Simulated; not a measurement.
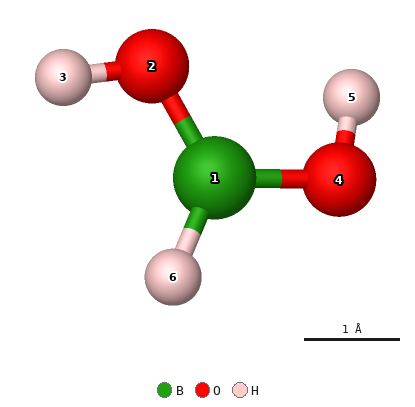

*The starting structure (ball-and-stick view, seen at a tilt; atoms are numbered from 1 in the order of the input).*

## Molecular dynamics of BH3O2 (part 1 of 3)

BH3O2, computed with RKS LDA/cc-pVDZ.

It belongs to a series of runs on one base structure; here: dynamics from the last frame of an earlier run. Figures and captions count atoms from 1; the log counts them from 0 in places.

The input
```yaml
crystal:
  periodic: [false, false, false]
  atoms:
    - { symbol: B, position_ang: [-0.09915, -0.077553, -0.067421] }
    - { symbol: O, position_ang: [0.070722, -0.353726, 1.239665] }
    - { symbol: H, position_ang: [-0.734777, -0.104101, 1.75651] }
    - { symbol: O, position_ang: [0.967168, -0.313452, -0.926744] }
    - { symbol: H, position_ang: [1.745729, -0.467108, -0.343058] }
    - { symbol: H, position_ang: [-1.177356, 0.262458, -0.581987] }
basis:
  gaussian: { orbitals: cc-pVDZ }
hamiltonian:
  xc: lda
md:
  timestep: 1.0
  n_steps: 166
  ensemble: nvt_nose_hoover
  temperature: 300.0
  initial_velocities: maxwell_boltzmann
  seed: 679596
  nose_hoover: { tau: 300.0, chain_length: 5 }
  temperature_schedule:
    - { n_steps: 41, end_temperature: 300.0 }
    - { n_steps: 125, end_temperature: 10.0 }
```

Run on 1 thread of Arm Neoverse V2, 24 GiB of memory available, shared host.

Launch command:
```bash
dft run input.yaml --threads 1 --pin off --max-ram 2048MiB --backend cpu --events-out ev --progress --plain --runs-dir out
```

What the program printed
```
Engine: dft, aarch64-unknown-linux-gnu
Functional definition: SPW92
  exchange = slater_x
  correlation = pw_c
598 factors; their error is unknown
mean field evaluation 1: about -4777.5269 eV, gradient 6.3e1 eV
mean field evaluation 2: about -4758.6469 eV, gradient 1.2e2 eV
mean field evaluation 4: about -4784.3960 eV, gradient 6.6e0 eV
mean field evaluation 8: about -4784.4419 eV, gradient 1.0e-1 eV
mean field -4784.44196122 eV, -175.8249990635 hartree, gradient 6.0e-5 eV, S^2 0.000000; 0 other end points of the search recorded, 0 dependent functions left out
the calculation of the forces begins
reference -4784.44198693 eV, -175.8250000084 hartree; 12, 12 occupied and 45, 45 virtual orbitals, 598 factors
md step     0: t =     0.00 fs  T =   300.0 K (target 300.0 K)  F+E_penalty+E_count = -4784.44196122 eV  E_kin = 0.155112 eV  conserved = -4784.28684922 eV  (23 SCF iters)
these checks for a lower state are left out or cut short: starts, cluster_reference, orbital_swaps, neighbouring_geometries, increment
598 factors; their error is unknown
mean field evaluation 16: about -4784.4509 eV, gradient 1.6e-2 eV
mean field -4784.41655798 eV, -175.8240655116 hartree, gradient 8.2e-6 eV, S^2 0.000000; 0 other end points of the search recorded, 0 dependent functions left out
the calculation of the forces begins
reference -4784.41658357 eV, -175.8240664520 hartree; 12, 12 occupied and 45, 45 virtual orbitals, 598 factors
md step     1: t =     1.00 fs  T =   252.8 K (target 300.0 K)  F+E_penalty+E_count = -4784.41655798 eV  E_kin = 0.130682 eV  conserved = -4784.28587557 eV  (26 SCF iters)
[... from here on the SCF iterations and repeated set-up lines of each step are left out, up to the last step ...]
md step     2: t =     2.00 fs  T =   157.5 K (target 300.0 K)  F+E_penalty+E_count = -4784.36011527 eV  E_kin = 0.081443 eV  conserved = -4784.27867242 eV  (28 SCF iters)
md step     3: t =     3.00 fs  T =   173.0 K (target 300.0 K)  F+E_penalty+E_count = -4784.36980461 eV  E_kin = 0.089444 eV  conserved = -4784.28036239 eV  (28 SCF iters)
md step     4: t =     4.00 fs  T =   265.4 K (target 300.0 K)  F+E_penalty+E_count = -4784.42417944 eV  E_kin = 0.137209 eV  conserved = -4784.28697461 eV  (29 SCF iters)
md step     5: t =     5.00 fs  T =   279.2 K (target 300.0 K)  F+E_penalty+E_count = -4784.43028403 eV  E_kin = 0.144383 eV  conserved = -4784.28590881 eV  (27 SCF iters)
md step     6: t =     6.00 fs  T =   216.7 K (target 300.0 K)  F+E_penalty+E_count = -4784.39418437 eV  E_kin = 0.112031 eV  conserved = -4784.28216528 eV  (27 SCF iters)
md step     7: t =     7.00 fs  T =   172.6 K (target 300.0 K)  F+E_penalty+E_count = -4784.37011804 eV  E_kin = 0.089251 eV  conserved = -4784.28088193 eV  (28 SCF iters)
md step     8: t =     8.00 fs  T =   184.8 K (target 300.0 K)  F+E_penalty+E_count = -4784.37848324 eV  E_kin = 0.095544 eV  conserved = -4784.28295780 eV  (27 SCF iters)
md step     9: t =     9.00 fs  T =   197.8 K (target 300.0 K)  F+E_penalty+E_count = -4784.38832671 eV  E_kin = 0.102250 eV  conserved = -4784.28610100 eV  (27 SCF iters)
md step    10: t =    10.00 fs  T =   147.9 K (target 300.0 K)  F+E_penalty+E_count = -4784.36009019 eV  E_kin = 0.076451 eV  conserved = -4784.28366898 eV  (27 SCF iters)
md step    11: t =    11.00 fs  T =   109.4 K (target 300.0 K)  F+E_penalty+E_count = -4784.33515539 eV  E_kin = 0.056569 eV  conserved = -4784.27862044 eV  (29 SCF iters)
md step    12: t =    12.00 fs  T =   179.1 K (target 300.0 K)  F+E_penalty+E_count = -4784.37654868 eV  E_kin = 0.092591 eV  conserved = -4784.28399843 eV  (28 SCF iters)
md step    13: t =    13.00 fs  T =   244.9 K (target 300.0 K)  F+E_penalty+E_count = -4784.41418561 eV  E_kin = 0.126620 eV  conserved = -4784.28761627 eV  (27 SCF iters)
md step    14: t =    14.00 fs  T =   208.5 K (target 300.0 K)  F+E_penalty+E_count = -4784.39131459 eV  E_kin = 0.107786 eV  conserved = -4784.28359104 eV  (27 SCF iters)
md step    15: t =    15.00 fs  T =   153.4 K (target 300.0 K)  F+E_penalty+E_count = -4784.35901756 eV  E_kin = 0.079320 eV  conserved = -4784.27976898 eV  (29 SCF iters)
md step    16: t =    16.00 fs  T =   181.6 K (target 300.0 K)  F+E_penalty+E_count = -4784.37408425 eV  E_kin = 0.093897 eV  conserved = -4784.28026879 eV  (24 SCF iters)
md step    17: t =    17.00 fs  T =   279.4 K (target 300.0 K)  F+E_penalty+E_count = -4784.42896286 eV  E_kin = 0.144448 eV  conserved = -4784.28461179 eV  (27 SCF iters)
md step    18: t =    18.00 fs  T =   331.7 K (target 300.0 K)  F+E_penalty+E_count = -4784.45939226 eV  E_kin = 0.171507 eV  conserved = -4784.28800155 eV  (27 SCF iters)
md step    19: t =    19.00 fs  T =   270.5 K (target 300.0 K)  F+E_penalty+E_count = -4784.42336642 eV  E_kin = 0.139868 eV  conserved = -4784.28363385 eV  (28 SCF iters)
md step    20: t =    20.00 fs  T =   206.4 K (target 300.0 K)  F+E_penalty+E_count = -4784.38589394 eV  E_kin = 0.106722 eV  conserved = -4784.27932283 eV  (27 SCF iters)
md step    21: t =    21.00 fs  T =   231.2 K (target 300.0 K)  F+E_penalty+E_count = -4784.40370904 eV  E_kin = 0.119540 eV  conserved = -4784.28433535 eV  (26 SCF iters)
md step    22: t =    22.00 fs  T =   247.1 K (target 300.0 K)  F+E_penalty+E_count = -4784.41338052 eV  E_kin = 0.127784 eV  conserved = -4784.28577940 eV  (27 SCF iters)
md step    23: t =    23.00 fs  T =   203.2 K (target 300.0 K)  F+E_penalty+E_count = -4784.38725136 eV  E_kin = 0.105043 eV  conserved = -4784.28240850 eV  (27 SCF iters)
md step    24: t =    24.00 fs  T =   172.5 K (target 300.0 K)  F+E_penalty+E_count = -4784.36941399 eV  E_kin = 0.089215 eV  conserved = -4784.28041320 eV  (26 SCF iters)
md step    25: t =    25.00 fs  T =   209.6 K (target 300.0 K)  F+E_penalty+E_count = -4784.38987586 eV  E_kin = 0.108348 eV  conserved = -4784.28175775 eV  (27 SCF iters)
md step    26: t =    26.00 fs  T =   274.9 K (target 300.0 K)  F+E_penalty+E_count = -4784.42743522 eV  E_kin = 0.142147 eV  conserved = -4784.28553878 eV  (27 SCF iters)
md step    27: t =    27.00 fs  T =   271.7 K (target 300.0 K)  F+E_penalty+E_count = -4784.42714699 eV  E_kin = 0.140467 eV  conserved = -4784.28695410 eV  (27 SCF iters)
md step    28: t =    28.00 fs  T =   188.3 K (target 300.0 K)  F+E_penalty+E_count = -4784.37788677 eV  E_kin = 0.097348 eV  conserved = -4784.28083347 eV  (27 SCF iters)
md step    29: t =    29.00 fs  T =   170.6 K (target 300.0 K)  F+E_penalty+E_count = -4784.36675751 eV  E_kin = 0.088209 eV  conserved = -4784.27885965 eV  (28 SCF iters)
md step    30: t =    30.00 fs  T =   256.7 K (target 300.0 K)  F+E_penalty+E_count = -4784.41838025 eV  E_kin = 0.132711 eV  conserved = -4784.28600064 eV  (28 SCF iters)
md step    31: t =    31.00 fs  T =   290.8 K (target 300.0 K)  F+E_penalty+E_count = -4784.43699870 eV  E_kin = 0.150356 eV  conserved = -4784.28700082 eV  (27 SCF iters)
md step    32: t =    32.00 fs  T =   225.6 K (target 300.0 K)  F+E_penalty+E_count = -4784.39919587 eV  E_kin = 0.116649 eV  conserved = -4784.28293062 eV  (27 SCF iters)
md step    33: t =    33.00 fs  T =   157.7 K (target 300.0 K)  F+E_penalty+E_count = -4784.36139472 eV  E_kin = 0.081540 eV  conserved = -4784.28025818 eV  (28 SCF iters)
md step    34: t =    34.00 fs  T =   162.2 K (target 300.0 K)  F+E_penalty+E_count = -4784.36472858 eV  E_kin = 0.083885 eV  conserved = -4784.28126436 eV  (24 SCF iters)
md step    35: t =    35.00 fs  T =   211.1 K (target 300.0 K)  F+E_penalty+E_count = -4784.39377076 eV  E_kin = 0.109169 eV  conserved = -4784.28504380 eV  (28 SCF iters)
md step    36: t =    36.00 fs  T =   215.4 K (target 300.0 K)  F+E_penalty+E_count = -4784.39642254 eV  E_kin = 0.111370 eV  conserved = -4784.28551838 eV  (27 SCF iters)
md step    37: t =    37.00 fs  T =   184.5 K (target 300.0 K)  F+E_penalty+E_count = -4784.37474203 eV  E_kin = 0.095419 eV  conserved = -4784.27981307 eV  (27 SCF iters)
md step    38: t =    38.00 fs  T =   235.2 K (target 300.0 K)  F+E_penalty+E_count = -4784.40303826 eV  E_kin = 0.121592 eV  conserved = -4784.28196267 eV  (27 SCF iters)
md step    39: t =    39.00 fs  T =   318.8 K (target 300.0 K)  F+E_penalty+E_count = -4784.45216759 eV  E_kin = 0.164825 eV  conserved = -4784.28789359 eV  (26 SCF iters)
md step    40: t =    40.00 fs  T =   297.2 K (target 300.0 K)  F+E_penalty+E_count = -4784.43868814 eV  E_kin = 0.153670 eV  conserved = -4784.28560807 eV  (26 SCF iters)
md step    41: t =    41.00 fs  T =   205.7 K (target 300.0 K)  F+E_penalty+E_count = -4784.38664143 eV  E_kin = 0.106380 eV  conserved = -4784.28088246 eV  (27 SCF iters)
md step    42: t =    42.00 fs  T =   165.7 K (target 298.8 K)  F+E_penalty+E_count = -4784.36454335 eV  E_kin = 0.085649 eV  conserved = -4784.27954006 eV  (27 SCF iters)
md step    43: t =    43.00 fs  T =   214.8 K (target 296.5 K)  F+E_penalty+E_count = -4784.39298411 eV  E_kin = 0.111042 eV  conserved = -4784.28261366 eV  (27 SCF iters)
md step    44: t =    44.00 fs  T =   269.5 K (target 294.2 K)  F+E_penalty+E_count = -4784.42563663 eV  E_kin = 0.139328 eV  conserved = -4784.28701277 eV  (28 SCF iters)
md step    45: t =    45.00 fs  T =   229.1 K (target 291.9 K)  F+E_penalty+E_count = -4784.40308289 eV  E_kin = 0.118475 eV  conserved = -4784.28534652 eV  (27 SCF iters)
md step    46: t =    46.00 fs  T =   150.3 K (target 289.6 K)  F+E_penalty+E_count = -4784.35605670 eV  E_kin = 0.077714 eV  conserved = -4784.27910851 eV  (27 SCF iters)
md step    47: t =    47.00 fs  T =   165.8 K (target 287.2 K)  F+E_penalty+E_count = -4784.36702809 eV  E_kin = 0.085709 eV  conserved = -4784.28210858 eV  (27 SCF iters)
md step    48: t =    48.00 fs  T =   221.5 K (target 284.9 K)  F+E_penalty+E_count = -4784.39977767 eV  E_kin = 0.114510 eV  conserved = -4784.28608594 eV  (27 SCF iters)
md step    49: t =    49.00 fs  T =   216.9 K (target 282.6 K)  F+E_penalty+E_count = -4784.39505402 eV  E_kin = 0.112125 eV  conserved = -4784.28378105 eV  (27 SCF iters)
md step    50: t =    50.00 fs  T =   190.2 K (target 280.3 K)  F+E_penalty+E_count = -4784.37849559 eV  E_kin = 0.098317 eV  conserved = -4784.28106237 eV  (27 SCF iters)
md step    51: t =    51.00 fs  T =   211.4 K (target 278.0 K)  F+E_penalty+E_count = -4784.38969993 eV  E_kin = 0.109305 eV  conserved = -4784.28131135 eV  (29 SCF iters)
md step    52: t =    52.00 fs  T =   272.4 K (target 275.6 K)  F+E_penalty+E_count = -4784.42439545 eV  E_kin = 0.140834 eV  conserved = -4784.28451769 eV  (24 SCF iters)
md step    53: t =    53.00 fs  T =   286.0 K (target 273.3 K)  F+E_penalty+E_count = -4784.43426731 eV  E_kin = 0.147879 eV  conserved = -4784.28739005 eV  (27 SCF iters)
md step    54: t =    54.00 fs  T =   197.5 K (target 271.0 K)  F+E_penalty+E_count = -4784.38438922 eV  E_kin = 0.102098 eV  conserved = -4784.28333277 eV  (28 SCF iters)
md step    55: t =    55.00 fs  T =   119.6 K (target 268.7 K)  F+E_penalty+E_count = -4784.33848491 eV  E_kin = 0.061817 eV  conserved = -4784.27773580 eV  (27 SCF iters)
md step    56: t =    56.00 fs  T =   168.4 K (target 266.4 K)  F+E_penalty+E_count = -4784.36911015 eV  E_kin = 0.087044 eV  conserved = -4784.28315907 eV  (27 SCF iters)
md step    57: t =    57.00 fs  T =   233.7 K (target 264.0 K)  F+E_penalty+E_count = -4784.40665645 eV  E_kin = 0.120827 eV  conserved = -4784.28695783 eV  (28 SCF iters)
md step    58: t =    58.00 fs  T =   210.4 K (target 261.7 K)  F+E_penalty+E_count = -4784.39157859 eV  E_kin = 0.108802 eV  conserved = -4784.28394430 eV  (27 SCF iters)
md step    59: t =    59.00 fs  T =   158.9 K (target 259.4 K)  F+E_penalty+E_count = -4784.36164220 eV  E_kin = 0.082161 eV  conserved = -4784.28068300 eV  (29 SCF iters)
md step    60: t =    60.00 fs  T =   167.8 K (target 257.1 K)  F+E_penalty+E_count = -4784.36614564 eV  E_kin = 0.086772 eV  conserved = -4784.28060587 eV  (26 SCF iters)
md step    61: t =    61.00 fs  T =   238.4 K (target 254.8 K)  F+E_penalty+E_count = -4784.40599969 eV  E_kin = 0.123254 eV  conserved = -4784.28401603 eV  (28 SCF iters)
md step    62: t =    62.00 fs  T =   281.7 K (target 252.4 K)  F+E_penalty+E_count = -4784.43112397 eV  E_kin = 0.145628 eV  conserved = -4784.28681569 eV  (27 SCF iters)
md step    63: t =    63.00 fs  T =   247.6 K (target 250.1 K)  F+E_penalty+E_count = -4784.40906869 eV  E_kin = 0.128039 eV  conserved = -4784.28239994 eV  (27 SCF iters)
md step    64: t =    64.00 fs  T =   239.9 K (target 247.8 K)  F+E_penalty+E_count = -4784.40262068 eV  E_kin = 0.124040 eV  conserved = -4784.27999632 eV  (28 SCF iters)
md step    65: t =    65.00 fs  T =   300.8 K (target 245.5 K)  F+E_penalty+E_count = -4784.44034664 eV  E_kin = 0.155525 eV  conserved = -4784.28628908 eV  (27 SCF iters)
md step    66: t =    66.00 fs  T =   298.8 K (target 243.2 K)  F+E_penalty+E_count = -4784.43958396 eV  E_kin = 0.154482 eV  conserved = -4784.28662555 eV  (27 SCF iters)
md step    67: t =    67.00 fs  T =   207.6 K (target 240.8 K)  F+E_penalty+E_count = -4784.38754803 eV  E_kin = 0.107314 eV  conserved = -4784.28180410 eV  (27 SCF iters)
md step    68: t =    68.00 fs  T =   142.3 K (target 238.5 K)  F+E_penalty+E_count = -4784.35103175 eV  E_kin = 0.073571 eV  conserved = -4784.27906400 eV  (27 SCF iters)
md step    69: t =    69.00 fs  T =   178.7 K (target 236.2 K)  F+E_penalty+E_count = -4784.37164230 eV  E_kin = 0.092410 eV  conserved = -4784.28086550 eV  (27 SCF iters)
md step    70: t =    70.00 fs  T =   266.1 K (target 233.9 K)  F+E_penalty+E_count = -4784.42165316 eV  E_kin = 0.137581 eV  conserved = -4784.28574891 eV  (24 SCF iters)
md step    71: t =    71.00 fs  T =   282.0 K (target 231.6 K)  F+E_penalty+E_count = -4784.43128357 eV  E_kin = 0.145813 eV  conserved = -4784.28719983 eV  (27 SCF iters)
md step    72: t =    72.00 fs  T =   211.7 K (target 229.2 K)  F+E_penalty+E_count = -4784.38853823 eV  E_kin = 0.109455 eV  conserved = -4784.28085969 eV  (27 SCF iters)
md step    73: t =    73.00 fs  T =   198.1 K (target 226.9 K)  F+E_penalty+E_count = -4784.38069648 eV  E_kin = 0.102429 eV  conserved = -4784.28008257 eV  (28 SCF iters)
md step    74: t =    74.00 fs  T =   262.4 K (target 224.6 K)  F+E_penalty+E_count = -4784.41955795 eV  E_kin = 0.135664 eV  conserved = -4784.28575430 eV  (27 SCF iters)
md step    75: t =    75.00 fs  T =   279.6 K (target 222.3 K)  F+E_penalty+E_count = -4784.42802688 eV  E_kin = 0.144547 eV  conserved = -4784.28539125 eV  (28 SCF iters)
md step    76: t =    76.00 fs  T =   236.1 K (target 220.0 K)  F+E_penalty+E_count = -4784.40229515 eV  E_kin = 0.122067 eV  conserved = -4784.28218802 eV  (27 SCF iters)
md step    77: t =    77.00 fs  T =   209.5 K (target 217.6 K)  F+E_penalty+E_count = -4784.38724440 eV  E_kin = 0.108307 eV  conserved = -4784.28093901 eV  (28 SCF iters)
md step    78: t =    78.00 fs  T =   233.9 K (target 215.3 K)  F+E_penalty+E_count = -4784.40172876 eV  E_kin = 0.120930 eV  conserved = -4784.28284191 eV  (27 SCF iters)
md step    79: t =    79.00 fs  T =   255.3 K (target 213.0 K)  F+E_penalty+E_count = -4784.41622128 eV  E_kin = 0.132018 eV  conserved = -4784.28629196 eV  (26 SCF iters)
md step    80: t =    80.00 fs  T =   196.8 K (target 210.7 K)  F+E_penalty+E_count = -4784.38453706 eV  E_kin = 0.101732 eV  conserved = -4784.28493616 eV  (27 SCF iters)
md step    81: t =    81.00 fs  T =   114.7 K (target 208.4 K)  F+E_penalty+E_count = -4784.33529779 eV  E_kin = 0.059308 eV  conserved = -4784.27814964 eV  (27 SCF iters)
md step    82: t =    82.00 fs  T =   154.0 K (target 206.0 K)  F+E_penalty+E_count = -4784.35843936 eV  E_kin = 0.079636 eV  conserved = -4784.28098863 eV  (28 SCF iters)
md step    83: t =    83.00 fs  T =   255.3 K (target 203.7 K)  F+E_penalty+E_count = -4784.41713228 eV  E_kin = 0.132009 eV  conserved = -4784.28734813 eV  (27 SCF iters)
md step    84: t =    84.00 fs  T =   264.2 K (target 201.4 K)  F+E_penalty+E_count = -4784.42020989 eV  E_kin = 0.136584 eV  conserved = -4784.28590068 eV  (27 SCF iters)
md step    85: t =    85.00 fs  T =   194.3 K (target 199.1 K)  F+E_penalty+E_count = -4784.37999877 eV  E_kin = 0.100444 eV  conserved = -4784.28187237 eV  (27 SCF iters)
md step    86: t =    86.00 fs  T =   150.6 K (target 196.8 K)  F+E_penalty+E_count = -4784.35568605 eV  E_kin = 0.077872 eV  conserved = -4784.28016453 eV  (27 SCF iters)
md step    87: t =    87.00 fs  T =   180.3 K (target 194.4 K)  F+E_penalty+E_count = -4784.37320995 eV  E_kin = 0.093230 eV  conserved = -4784.28236144 eV  (27 SCF iters)
md step    88: t =    88.00 fs  T =   223.1 K (target 192.1 K)  F+E_penalty+E_count = -4784.39919049 eV  E_kin = 0.115343 eV  conserved = -4784.28626736 eV  (24 SCF iters)
md step    89: t =    89.00 fs  T =   194.9 K (target 189.8 K)  F+E_penalty+E_count = -4784.38265229 eV  E_kin = 0.100792 eV  conserved = -4784.28432072 eV  (26 SCF iters)
md step    90: t =    90.00 fs  T =   155.6 K (target 187.5 K)  F+E_penalty+E_count = -4784.35696147 eV  E_kin = 0.080466 eV  conserved = -4784.27898846 eV  (27 SCF iters)
md step    91: t =    91.00 fs  T =   209.1 K (target 185.2 K)  F+E_penalty+E_count = -4784.38909715 eV  E_kin = 0.108094 eV  conserved = -4784.28353105 eV  (26 SCF iters)
md step    92: t =    92.00 fs  T =   264.9 K (target 182.8 K)  F+E_penalty+E_count = -4784.42130263 eV  E_kin = 0.136987 eV  conserved = -4784.28688928 eV  (27 SCF iters)
```

Time and hardware: the LDA/cc-pVDZ dynamics run behind this (6 atoms in its input) took 93 s of wall time on one thread of Arm Neoverse V2. The machine was shared, so the time is rough. The program was a development build.
